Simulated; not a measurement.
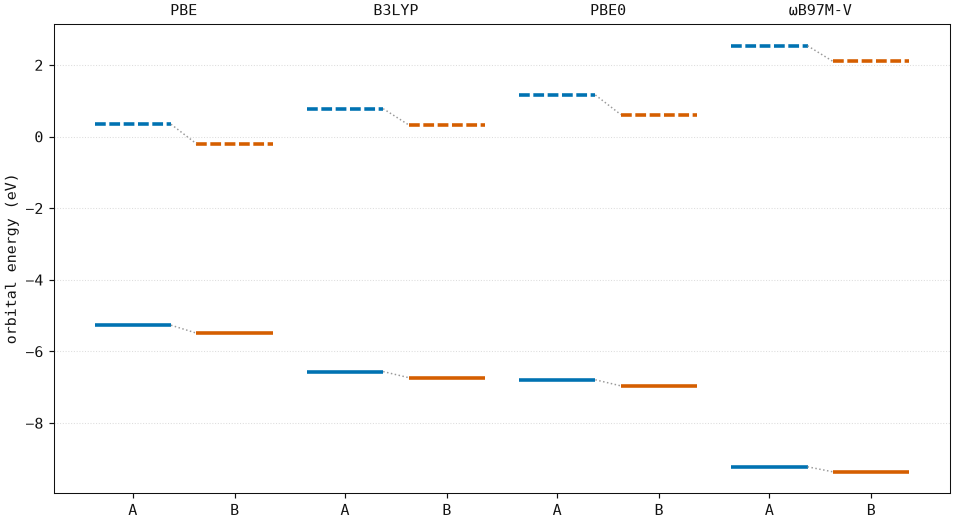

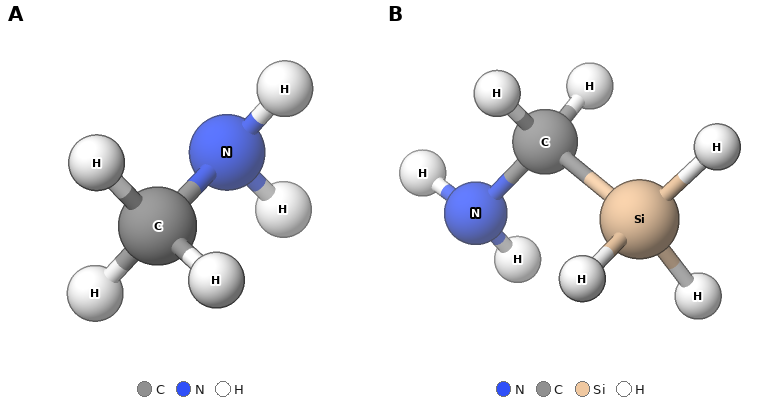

One change: A, CH₅N (SMILES CN), becomes B, CH₇NSi (SMILES NC[SiH3]). H on C is replaced by SiH₃. HOMO (solid) and LUMO (dashed) computed in def2-TZVPP at PBE0-D4/def2-TZVP geometries, both minima by their frequencies, gas phase. Empty levels above zero depend strongly on the basis.

> What does the change do to HOMO and LUMO?

PBE: the HOMO falls by 0.22 eV, the LUMO falls by 0.55 eV, and the separation goes from 5.61 to 5.29 eV. B3LYP: the HOMO falls by 0.17 eV, the LUMO falls by 0.45 eV, and the separation goes from 7.34 to 7.06 eV. PBE0: the HOMO falls by 0.17 eV, the LUMO falls by 0.55 eV, and the separation goes from 7.96 to 7.58 eV. ωB97M-V: the HOMO falls by 0.14 eV, the LUMO falls by 0.44 eV, and the separation goes from 11.76 to 11.46 eV.

> Do the functionals agree on the effect?

They agree on the direction for both levels; the HOMO shift lies between −0.22 and −0.14 eV and the LUMO shift between −0.55 and −0.44 eV, while the separations themselves differ by up to 6.2 eV between functionals.
